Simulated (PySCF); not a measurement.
## Electronic structure of C$_{4}$H$_{12}$N$_{2}$ in real space

```yaml
atoms:
  - { symbol: C, position_ang: [1.6943, -0.5628, 1.6733] }
  - { symbol: N, position_ang: [0.8799, -0.7606, 0.4964] }
  - { symbol: C, position_ang: [-0.2847, 0.0007, 0.2325] }
  - { symbol: C, position_ang: [0.0878, 1.3790, -0.3679] }
  - { symbol: C, position_ang: [-1.1900, -0.6733, -0.7666] }
  - { symbol: N, position_ang: [-1.5949, -1.9707, -0.2840] }
  - { symbol: H, position_ang: [2.1526, 0.4286, 1.5885] }
  - { symbol: H, position_ang: [1.0167, -0.6018, 2.5107] }
  - { symbol: H, position_ang: [2.5254, -1.2612, 1.7728] }
  - { symbol: H, position_ang: [1.4739, -0.8000, -0.3479] }
  - { symbol: H, position_ang: [-0.8430, 0.2911, 1.0966] }
  - { symbol: H, position_ang: [0.4238, 2.0775, 0.3942] }
  - { symbol: H, position_ang: [1.0048, 1.1464, -0.9654] }
  - { symbol: H, position_ang: [-0.5954, 1.8710, -1.0480] }
  - { symbol: H, position_ang: [-2.1363, -0.0819, -0.7728] }
  - { symbol: H, position_ang: [-0.7537, -0.6975, -1.7852] }
  - { symbol: H, position_ang: [-0.7804, -2.4922, -0.1868] }
  - { symbol: H, position_ang: [-2.1759, -2.4660, -1.0042] }
```

Geometry: GFN2-xTB, MD frame at 250 fs, 300 K.

These are results of PBE0/pcSseg-1, SCF density, gas phase, non-relativistic in PySCF, not measurements.

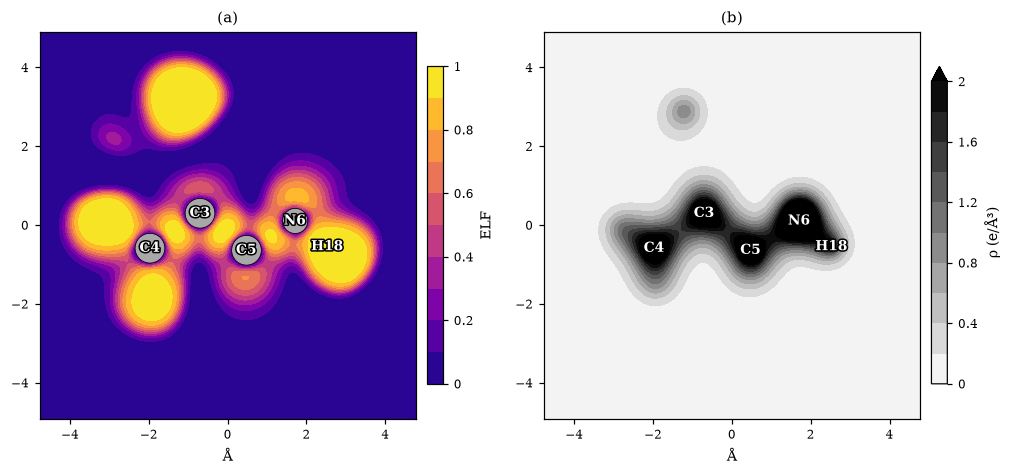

Figure 1. (a) electron localisation function; (b) electron density on the plane of atoms C4, C3 and C5. Grey discs cover the atomic cores in the ELF map.

Interpret the plot.

Answer.
- The section cuts through C, N and H sites.
- C–N (1.44 Å): ρ at the midpoint is about 2 e/Å³; the ELF peaks at about 0.95 between the atoms: a covalent bond.
- C–C (1.51 Å): the density is about 1.7 e/Å³ at the midpoint; the ELF peaks at about 0.95 between the atoms; localised, covalent bonding.
- C–C (1.55 Å): ρ at the midpoint is about 1.6 e/Å³; the ELF peaks at about 0.95 between the atoms; a shared electron pair.

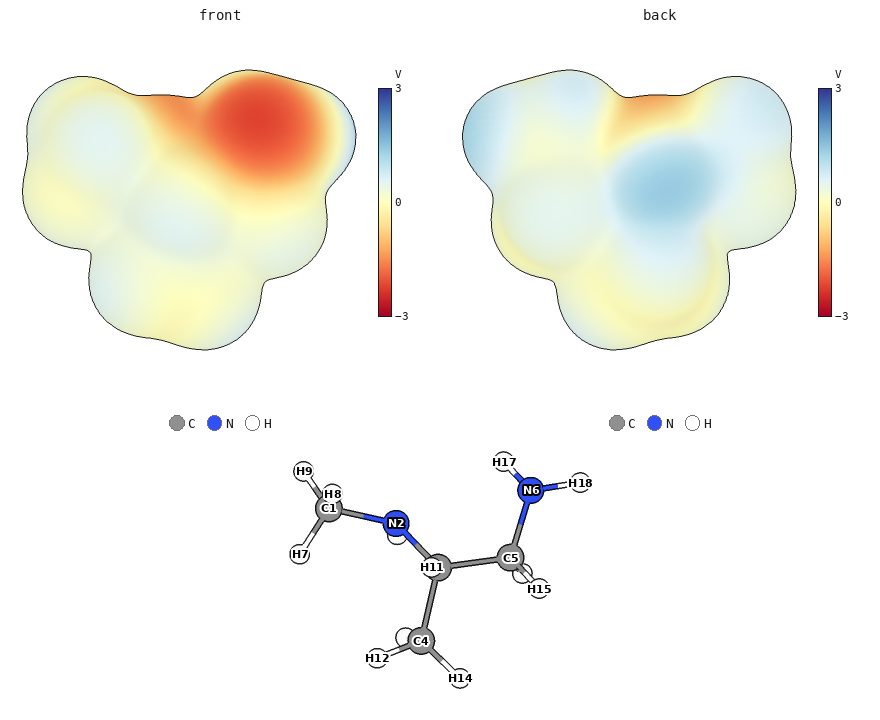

Figure 2. The molecular electrostatic potential painted on the density surface at 0.002 e/bohr³, seen from the front and from behind; the colour scale runs from red (negative) to blue (positive). The bare structure is drawn below in the same view.

Where is the surface potential most negative and most positive?

Answer. The most negative region (about −2.2 V, or −51 kcal/mol for a unit charge) lies over N6, the most positive (about +1.3 V, or +30 kcal/mol for a unit charge) over H10. N6 is a likely acceptor of a hydrogen bond.

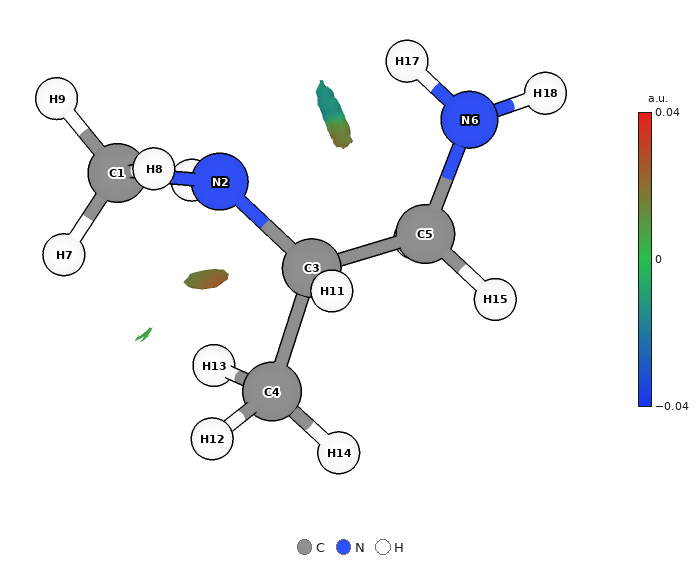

Figure 3. Non-covalent interaction (NCI) plot: the surface where the reduced density gradient is 0.5, for densities under 0.05 a.u., coloured by sign(λ₂)ρ; seen at a tilt.

Identify the weak interactions.

Answer. H17···N2 (2.5 Å): a hydrogen bond (blue, attractive); between H13 and C4 on one side and N2 and H10 on the other: a weak contact (green).

The PBE0/pcSseg-1 NMR shielding run behind this (18 atoms in its input) took 23 s (wall time) on one thread of Intel Xeon at 2.6 GHz, with a peak memory of 0.74 GiB. The host was shared with other jobs.
